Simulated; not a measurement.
Single-point calculation, with input and output: Sr7NbTi7O24 (charge −1)

The run: single-point calculation of Sr7NbTi7O24 (defect cell, 39 atoms in the cell, total charge −1). Method and program: DFT, r2SCAN, PAW, plane waves.

Figures and captions count atoms from 1; the log counts them from 0 in places.

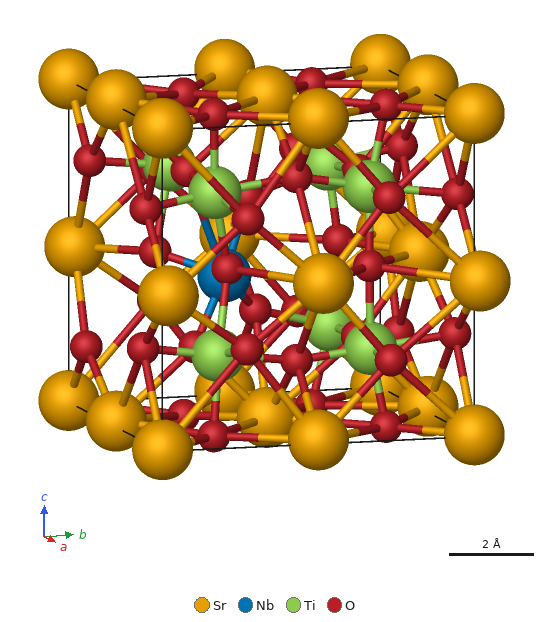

The structure (ball-and-stick view of the cell of the calculation, seen slightly off an axis).

Input file:
```yaml
crystal:
  lattice:
    - [7.782821, 0.000000, 0.000000]
    - [0.000000, 7.782821, 0.000000]
    - [0.000000, 0.000000, 7.782821]
  atoms:
    - { symbol: Sr, position: [0.998203, 0.001116, 0.005061] }
    - { symbol: Sr, position: [0.016697, 0.014243, 0.485843] }
    - { symbol: Sr, position: [0.990997, 0.503126, 0.011252] }
    - { symbol: Sr, position: [0.999288, 0.516888, 0.498801] }
    - { symbol: Sr, position: [0.490787, 0.005151, 0.016122] }
    - { symbol: Sr, position: [0.519720, 0.968561, 0.503972] }
    - { symbol: Sr, position: [0.487444, 0.490018, 0.004668] }
    - { symbol: Nb, position: [0.425717, 0.371391, 0.442953] }
    - { symbol: Ti, position: [0.238448, 0.251721, 0.762549] }
    - { symbol: Ti, position: [0.248560, 0.763677, 0.243930] }
    - { symbol: Ti, position: [0.251329, 0.756394, 0.744346] }
    - { symbol: Ti, position: [0.758712, 0.250794, 0.251076] }
    - { symbol: Ti, position: [0.738308, 0.247205, 0.754153] }
    - { symbol: Ti, position: [0.743853, 0.744733, 0.247451] }
    - { symbol: Ti, position: [0.746107, 0.739695, 0.751734] }
    - { symbol: O, position: [0.224050, 0.301450, 0.979935] }
    - { symbol: O, position: [0.291644, 0.189598, 0.504749] }
    - { symbol: O, position: [0.255681, 0.703073, 0.998147] }
    - { symbol: O, position: [0.246757, 0.791014, 0.505272] }
    - { symbol: O, position: [0.775867, 0.232560, 0.003134] }
    - { symbol: O, position: [0.674337, 0.307418, 0.505415] }
    - { symbol: O, position: [0.758877, 0.789963, 0.004168] }
    - { symbol: O, position: [0.757629, 0.736862, 0.506762] }
    - { symbol: O, position: [0.977755, 0.278062, 0.301380] }
    - { symbol: O, position: [0.001203, 0.274449, 0.710261] }
    - { symbol: O, position: [0.003216, 0.732560, 0.250590] }
    - { symbol: O, position: [0.010925, 0.723944, 0.758003] }
    - { symbol: O, position: [0.498881, 0.254273, 0.236867] }
    - { symbol: O, position: [0.503718, 0.227875, 0.786738] }
    - { symbol: O, position: [0.505080, 0.773726, 0.247166] }
    - { symbol: O, position: [0.505975, 0.778847, 0.762792] }
    - { symbol: O, position: [0.234476, 0.986166, 0.209404] }
    - { symbol: O, position: [0.231753, 0.997930, 0.787109] }
    - { symbol: O, position: [0.290435, 0.511521, 0.308895] }
    - { symbol: O, position: [0.304843, 0.483671, 0.666410] }
    - { symbol: O, position: [0.760868, 0.010174, 0.283643] }
    - { symbol: O, position: [0.777305, 0.013468, 0.720611] }
    - { symbol: O, position: [0.735064, 0.509980, 0.219741] }
    - { symbol: O, position: [0.742384, 0.506537, 0.791902] }
  symmetry: { detect: false }
kpoints:
  mp_grid: { grid: [1, 1, 1], shift: [0.25, 0.25, 0.25] }
hamiltonian:
  xc: r2scan
total_charge: -1
scf:
  occupations: { method: fermi_dirac, width: 0.01 }
output:
  forces: true
  eigenvalues: true
  populations: true
  charged_corrections: { epsilon: 300 }
  eigenstates: { kpoints: [[0.25, 0.25, 0.25]], e_range: [-6.0, 6.0], localisation: true }
```

Machine: 8 threads of Intel Xeon, 14 GiB of memory available, shared host.

Launched with:
```bash
dft run in.yaml --threads 8 --pin off --max-ram 13300MiB --runs-dir r --events-out ev --progress --plain
```

Output:
```
Pseudopotentials: kind: paw
Functional definition: r2SCAN
  parameter k0 = 0.174
  parameter k1 = 0.065
  parameter a1 = 4.9479
  exchange = r2scan_x(k0 = k0, k1 = k1, a1 = a1)
  correlation = r2scan_c
Crystal: 39 atoms, lattice volume = 471.423 Å³
Basis set: ecut = 500 eV, 11981 PW (Γ), exchange–correlation on 240×240×240 points (64 copies of the dense FFT grid, shifted against one another)
Bands: 195, of which v1, the nominal top of the filled ones, is band 156 counted from 1 (155 counted from 0)
Symmetry: 1 space group operations
k-points: 1
Non-local potential: Sr, projectors of the file, l = 0: 3, l = 1: 2, l = 2: 2
Non-local potential: Nb, projectors of the file, l = 0: 3, l = 1: 2, l = 2: 2, l = 3: 1
Non-local potential: Ti, projectors of the file, l = 0: 3, l = 1: 2, l = 2: 3, l = 3: 1
Non-local potential: O, projectors of the file, l = 0: 2, l = 1: 2, l = 2: 1
PAW form: soft (Blöchl's): semilocal exchange-correlation on the pseudo side does not see the compensation charge
PAW frozen core: Sr, regenerated for the run's functional (the file was generated under x = pbe(κ = 0.804, μ = 0.2195149727645171), c = pbe(β = 0.06672455060314922))
PAW frozen core: Nb, regenerated for the run's functional (the file was generated under x = pbe(κ = 0.804, μ = 0.2195149727645171), c = pbe(β = 0.06672455060314922))
PAW frozen core: Ti, regenerated for the run's functional (the file was generated under x = pbe(κ = 0.804, μ = 0.2195149727645171), c = pbe(β = 0.06672455060314922))
PAW frozen core: O, regenerated for the run's functional (the file was generated under x = pbe(κ = 0.804, μ = 0.2195149727645171), c = pbe(β = 0.06672455060314922))
PAW one-centre angular grid: Sr, 302 points (default); XC on 160 Gauss nodes
PAW one-centre angular grid: Nb, 590 points (default); XC on 160 Gauss nodes
PAW one-centre angular grid: Ti, 590 points (default); XC on 160 Gauss nodes
PAW one-centre angular grid: O, 302 points (default); XC on 160 Gauss nodes
Initial density: superposition of atomic densities (neutral atoms scaled as one to the charged cell's electrons: chi_scale 0, normalization atom), corrected by the library's trained network
Initial wavefunctions: pseudopotential atomic-orbital guess
Functional: x = r2scan, c = r2scan; τ floored in thin density (d = 2e-4 eV/Å³)
SCF iter   1: F=—  HF=-60681.187961 eV  |F-HF|=—  |Δ(HF+E_count)|=         —  Δρ=2.25e-2  dr2=3.23e0  dr2_τ=2.19e0  ethr=1.77e-3  ⟨swp⟩=6.0  Hψ=869  notcnv=0  defer=8
preconditioner: auto → Resta (q_TF=auto, 2.547 Å⁻¹)  ε∞=4.9  [insulator: Δε(μ)=3.883 eV  Ē_g=13.186 eV  σ=0.010 eV  W_gap=1.00  n_scr=122 (ndim 8)  ℏωp=26.2 eV  f_vac=0.011  D(μ)=0.00/eV (n_scr^D=0)  ε∞_Penn≈4.9]
SCF iter   2: F=—  HF=-60681.779459 eV  |F-HF|=—  |Δ(HF+E_count)|=   5.91e-1  Δρ=1.11e-2  dr2=3.20e-1  dr2_τ=1.47e-1  ethr=1.03e-3  ⟨swp⟩=3.0  Hψ=387  notcnv=0  defer=32
SCF iter   3: F=—  HF=-60681.741189 eV  |F-HF|=—  |Δ(HF+E_count)|=   3.83e-2  Δρ=3.77e-3  dr2=5.10e-2  dr2_τ=4.26e-3  ethr=1.02e-4  ⟨swp⟩=3.0  Hψ=268  notcnv=0  defer=32
SCF iter   4: F=—  HF=-60681.737489 eV  |F-HF|=—  |Δ(HF+E_count)|=   3.70e-3  Δρ=1.68e-3  dr2=1.08e-2  dr2_τ=1.60e-3  ethr=1.63e-5  ⟨swp⟩=3.0  Hψ=249  notcnv=0  defer=32
SCF iter   5: F=—  HF=-60681.736813 eV  |F-HF|=—  |Δ(HF+E_count)|=   6.77e-4  Δρ=5.86e-4  dr2=1.63e-3  dr2_τ=2.53e-4  ethr=3.46e-6  ⟨swp⟩=2.0  Hψ=266  notcnv=0  defer=32
SCF iter   6: F=—  HF=-60681.736730 eV  |F-HF|=—  |Δ(HF+E_count)|=   8.28e-5  Δρ=2.24e-4  dr2=2.41e-4  dr2_τ=2.44e-5  ethr=5.21e-7  ⟨swp⟩=2.0  Hψ=266  notcnv=0  defer=32
SCF iter   7: F=—  HF=-60681.736738 eV  |F-HF|=—  |Δ(HF+E_count)|=   8.77e-6  Δρ=1.30e-4  dr2=8.91e-5  dr2_τ=1.18e-5  ethr=7.72e-8  ⟨swp⟩=2.0  Hψ=279  notcnv=0  defer=32
SCF iter   8: F=—  HF=-60681.736243 eV  |F-HF|=—  |Δ(HF+E_count)|=   4.95e-4  Δρ=3.32e-5  dr2=5.70e-6  dr2_τ=6.65e-7  ethr=2.85e-8  ⟨swp⟩=2.0  Hψ=265  notcnv=0  defer=32
SCF iter   9: F=—  HF=-60681.736244 eV  |F-HF|=—  |Δ(HF+E_count)|=   1.27e-6  Δρ=1.74e-5  dr2=1.76e-6  dr2_τ=1.66e-7  ethr=1.83e-9  ⟨swp⟩=2.0  Hψ=280  notcnv=0  defer=32
SCF iter  10: F=—  HF=-60681.736244 eV  |F-HF|=—  |Δ(HF+E_count)|=   9.23e-8  Δρ=9.17e-6  dr2=4.91e-7  dr2_τ=5.12e-8  ethr=5.65e-10  ⟨swp⟩=2.0  Hψ=272  notcnv=0  defer=32
SCF iter  11: F=-60681.736244 eV  HF=-60681.736244 eV  |F-HF|=2.45e-8  |Δ(HF+E_count)|=   2.08e-8  Δρ=3.47e-6  dr2=7.15e-8  dr2_τ=3.82e-9  ethr=3.21e-11  ⟨swp⟩=12.0  Hψ=1066  notcnv=0
SCF 1 converged in 11 iterations: F = -60681.736244 eV  dr2 = 7.15e-8
  greatest PAW one-centre occupation: 1.001 electrons in one spin orbital (limit 2), on the Nb atom at site 7 (counted from 0), in its partial waves of l = 0
```

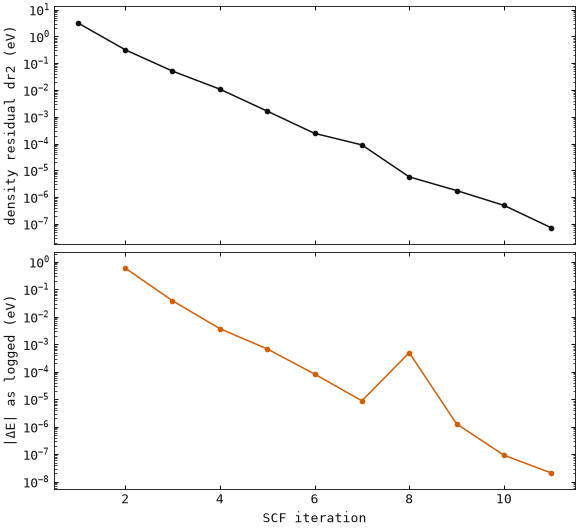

Convergence of the self-consistent field: density residual dr2 and size of the energy change against the SCF iteration. The residual falls at every step.

```
NSCF: frozen V_eff on 1 k-points
SCF converged after 11 iterations
Free energy (F): -60681.736244 eV
Harris-Foulkes:  -60681.736244 eV  (|F-HF|=2.45e-8)
Internal energy: -60681.736244 eV  (E = F + TS)
E sigma→0 (E₀):  -60681.736244 eV
Fermi energy:    10.481161 eV
--- Per-component energies (eV) ---
  E_band       = -1977.813682
  E_kinetic    = 8318.404404
  E_local      = -19406.331148  (includes V_loc(G=0)·N_el)
  E_nonlocal   = 2679.834629
  E_hartree    = 6825.541466
  E_xc         = -3773.397227
  E_vxc        = -5012.543262  (∫ρ·V_xc dr)
  E_paw        = -33319.977362  (= ΣΔE_a)
  E_vpaw       = -2518.836507  (= ΣTr[D̂ρ^β])
  E_aug_tail   = 0.025320  (compensation charges beyond the density's cutoff)
  E_vtau       = 310.545615  (kinetic-family band-sum trace: ∫τ·v_τ [+ j·A + Jᵃ·Aᵃ] dr)
  E_ewald      = -22002.080858
  E_core_change = -3.755468  (= ΣΔE_core)
  E_smearing   = -0.000000  (= −TS)
  E_closure    = -0.000000  (closes the sum)
  E_deformation_potential = -19.847692  (in the stress; not in F)
  Σ components = -60681.736244   (vs F -60681.736244, Δ=0.00e0)
--- Forces (eV/Å), atoms counted from 1 ---
  atom   1  Sr     0.01833955     0.04410722     0.01174713
  atom   2  Sr     0.00631137    -0.03462237     0.01742974
  atom   3  Sr     0.01999533    -0.02856170     0.03428526
  atom   4  Sr    -0.01812487    -0.00408627    -0.00791373
  atom   5  Sr     0.00447711     0.03804547    -0.00888953
  atom   6  Sr    -0.03627387     0.05143962    -0.00655145
  atom   7  Sr     0.01523053     0.01771637    -0.01062144
  atom   8  Nb    -0.10511651     0.05449946    -0.13832809
  atom   9  Ti     0.00321688    -0.00689198     0.13025209
  atom  10  Ti     0.01883790     0.10229351     0.00953437
  atom  11  Ti     0.02709083     0.00186302    -0.01253210
  atom  12  Ti     0.08157173     0.02752930     0.01314448
  atom  13  Ti     0.01203273     0.01617289     0.01389118
  atom  14  Ti    -0.00555120    -0.01644446     0.01597230
  atom  15  Ti    -0.01979975    -0.00701802     0.00871707
  atom  16  O      0.00948477    -0.10367136    -0.09347989
  atom  17  O      0.03956092     0.13398490     0.01102806
  atom  18  O     -0.02473391     0.03832578    -0.01603401
  atom  19  O      0.00114744    -0.02414895     0.03103555
  atom  20  O     -0.03836877     0.00973353    -0.00724274
  atom  21  O      0.04394705    -0.01495711     0.00895211
  atom  22  O     -0.03763973    -0.05458681    -0.00334018
  atom  23  O     -0.02537817    -0.02183263    -0.00563128
  atom  24  O     -0.05338280    -0.04741595    -0.10945323
  atom  25  O      0.00895119    -0.00931739     0.04283108
  atom  26  O     -0.00453642     0.02943986    -0.00252517
  atom  27  O      0.00910964     0.02698542    -0.01705688
  atom  28  O      0.03155786    -0.01171142     0.06038640
  atom  29  O      0.02556554    -0.00332549    -0.05516904
  atom  30  O      0.02664100    -0.04606591    -0.01038965
  atom  31  O      0.00848552    -0.05751632     0.01283143
  atom  32  O      0.02245360    -0.10690436     0.09183705
  atom  33  O      0.01283221    -0.02636432    -0.03399113
  atom  34  O      0.01924311    -0.07306464    -0.00414433
  atom  35  O     -0.01682110     0.01849683     0.06855752
  atom  36  O     -0.00667674     0.01672978    -0.04869640
  atom  37  O     -0.03119694     0.02261946     0.01662947
  atom  38  O     -0.02457625     0.03181244     0.04367988
  atom  39  O     -0.01809868     0.01681195    -0.05085960
  max |Σ_I F_I| component: 1.92e-4 eV/Å
--- Charged-cell corrections in eV (Makov–Payne, q = -1.000 e, ε = 300.000) ---
  F (periodic)     = -60681.736244  (uncorrected; the corrections below are reported, never added to it)
  E_corr1          = +0.008749  (monopole, q²α_M/2εL)
  F Makov-Payne    = -60681.727495  (F + E_corr1; no measured alignment; for a localised charge, not one spread in a band: unchecked)
--- Band table (eV) ---
  k-point 0: bands = ["-49.6302", "-49.6157", "-49.5015", "-49.4059", "-49.1450", "-49.1054", "-49.0630", "-47.6975", "-24.8818", "-24.8655", "-24.8552", "-24.8506", "-24.8272", "-24.8265", "-24.7603", "-24.7230", "-24.7118", "-24.6947", "-24.6534", "-24.6165", "-24.5617", "-24.4528", "-24.4337", "-24.4209", "-24.4023", "-24.3878", "-24.3816", "-24.3511", "-24.3232", "-24.2769", "-24.2497", "-24.2418", "-24.2175", "-24.1883", "-24.1632", "-24.1407", "-23.4255", "-23.1858", "-23.0867", "-9.5156",
      "-9.3161", "-9.2280", "-9.1756", "-9.0351", "-8.9323", "-8.7852", "-8.6744", "-8.5950", "-8.4915", "-8.4644", "-8.4147", "-8.3699", "-8.3348", "-8.3174", "-8.2751", "-8.2296", "-8.1913", "-8.1591", "-8.1315", "-8.1152", "-7.9886", "-7.8501", "-7.7860", "-5.8120", "-5.7681", "-5.7324", "-5.7007", "-5.6806", "-5.6738", "-5.6297", "-5.6050", "-5.5792", "-5.5657", "-5.5187", "-5.4994", "-5.4384", "-5.3938", "-5.3612", "-5.3231", "-5.2834",
      "-5.2289", "-5.1767", "-5.0940", "-5.0667", "4.3050", "4.3650", "4.4441", "4.6870", "4.7316", "4.7987", "4.8930", "4.9216", "4.9789", "4.9899", "5.0583", "5.1072", "5.1790", "5.2586", "5.3248", "5.3643", "5.4388", "5.4706", "5.6031", "5.6396", "5.7467", "5.8488", "5.9164", "5.9609", "6.0116", "6.0580", "6.0920", "6.1614", "6.2186", "6.2909", "6.3190", "6.3478", "6.3889", "6.4353", "6.5072", "6.5724",
      "6.5993", "6.6921", "6.7572", "6.8568", "7.0003", "7.0929", "7.1485", "7.1772", "7.3043", "7.3869", "7.4467", "7.5369", "7.5955", "7.6778", "7.6885", "7.7279", "7.7890", "7.8280", "7.8463", "7.8828", "7.9489", "7.9846", "8.0071", "8.0843", "8.1431", "8.1656", "8.2188", "8.2614", "8.3369", "8.4502", "8.5197", "8.5436", "8.5956", "8.6440", "8.7514", "8.7984", "12.1642", "12.1959", "12.2759", "12.3953",
      "12.5253", "12.5814", "12.7239", "12.8770", "12.9231", "13.0004", "13.0996", "13.1892", "13.2549", "13.2817", "13.4081", "13.4781", "13.5447", "13.5890", "13.6229", "13.6748", "13.7324", "13.7654", "13.8377", "14.0742", "14.3705", "14.6114", "14.7115", "14.8373", "14.8892", "15.1241", "15.4537", "15.6828", "15.8791", "16.1942", "16.4053", "16.4932", "16.5388", "16.7318", "16.8307"]
--- Löwdin populations: 39 sites ---
  site symbol       q [e]
     0     Sr      8.2532
     1     Sr      8.2624
     2     Sr      8.2597
     3     Sr      8.2609
     4     Sr      8.2608
     5     Sr      8.2538
     6     Sr      8.2584
     7     Nb     11.4678
     8     Ti     10.7683
     9     Ti     10.7591
    10     Ti     10.7043
    11     Ti     10.7649
    12     Ti     10.7024
    13     Ti     10.7297
    14     Ti     10.7065
    15      O      6.8453
    16      O      6.7336
    17      O      6.9650
    18      O      6.9025
    19      O      6.9167
    20      O      6.8331
    21      O      6.9290
    22      O      6.9052
    23      O      6.8866
    24      O      6.9417
    25      O      6.9584
    26      O      6.9170
    27      O      6.8310
    28      O      6.8847
    29      O      6.8969
    30      O      6.8911
    31      O      6.8709
    32      O      6.8961
    33      O      6.7302
    34      O      6.8789
    35      O      6.9568
    36      O      6.9148
    37      O      6.8755
    38      O      6.8586
  spilling = 0.007591 (of n_electrons = 312.000000)
```

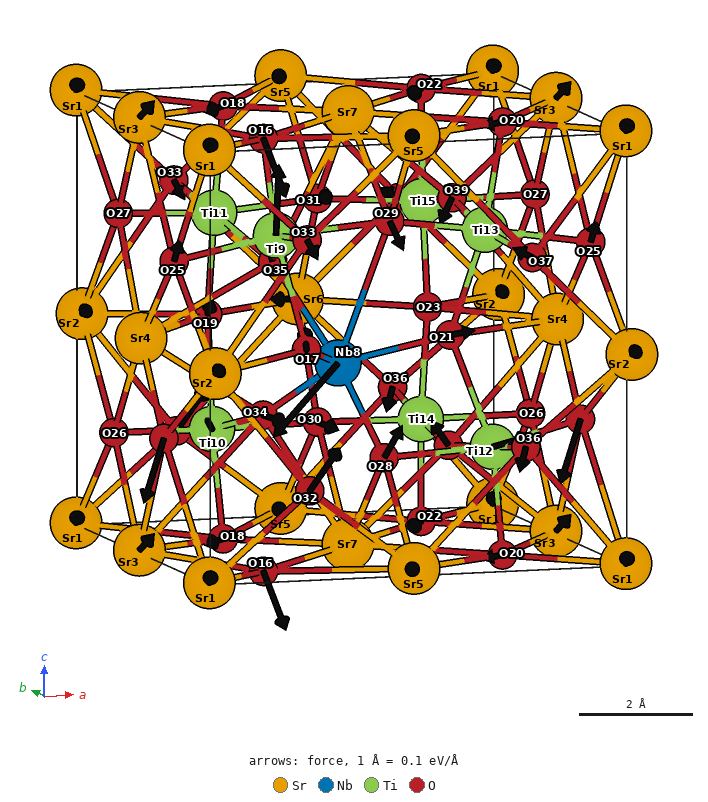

Forces on the atoms as black arrows (ball-and-stick view of the cell of the calculation, seen slightly off an axis; atoms are numbered from 1 in the order of the input). The largest act on Nb8 (0.18 eV/Å); O16, O17, O32 (0.14 eV/Å); O24 (0.13 eV/Å); Ti9 (0.13 eV/Å), among others. 

Summary:

- outcome: converged
- electrons treated: 312
- free energy: −60681.7362 eV
- Fermi energy: 10.481 eV
- largest force (length of the vector): 0.182 eV/Å
- wall time: 13 s (CPU time 90 s)
- peak memory: 1.8 GiB

Remarks:

The k-point mesh is coarse for a cell of this size, so the results may not be converged.
